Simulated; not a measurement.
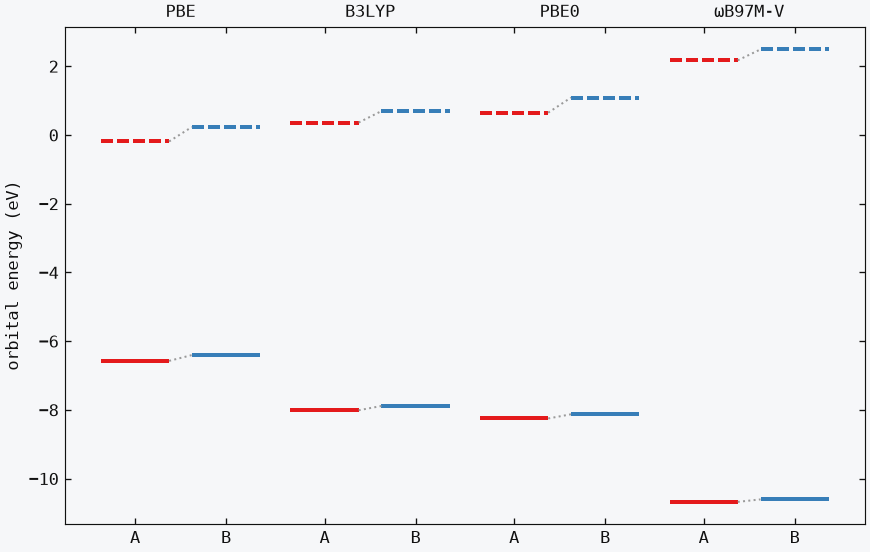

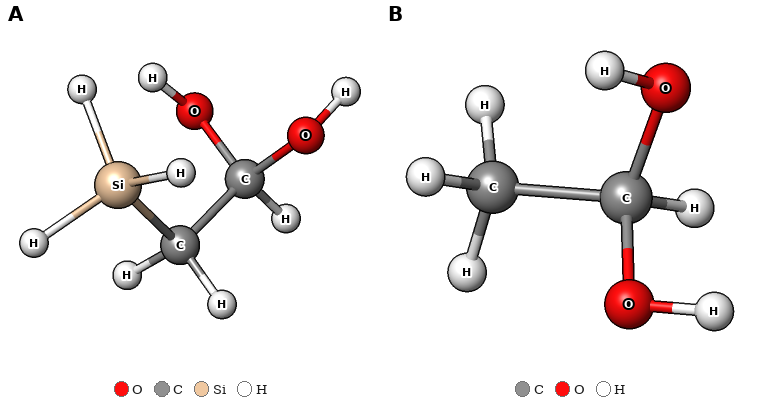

One change: A, C₂H₈O₂Si (SMILES OC(O)C[SiH3]), becomes B, C₂H₆O₂ (SMILES CC(O)O). SiH₃ on C is replaced by H. HOMO (solid) and LUMO (dashed) computed in def2-TZVPP at PBE0-D4/def2-TZVP geometries, both minima by their frequencies, gas phase. Empty levels above zero depend strongly on the basis.

Q: What does the change do to HOMO and LUMO?

A: PBE: the HOMO rises by 0.17 eV, the LUMO rises by 0.42 eV, and the separation goes from 6.39 to 6.64 eV. B3LYP: the HOMO rises by 0.12 eV, the LUMO rises by 0.33 eV, and the separation goes from 8.37 to 8.58 eV. PBE0: the HOMO rises by 0.12 eV, the LUMO rises by 0.44 eV, and the separation goes from 8.90 to 9.22 eV. ωB97M-V: the HOMO rises by 0.07 eV, the LUMO rises by 0.32 eV, and the separation goes from 12.85 to 13.10 eV.

Q: Do the functionals agree on the effect?

A: They agree on the direction for both levels; the HOMO shift lies between 0.07 and 0.17 eV and the LUMO shift between 0.32 and 0.44 eV, while the separations themselves differ by up to 6.5 eV between functionals.

Known limits of this run: one conformer of each flexible molecule.
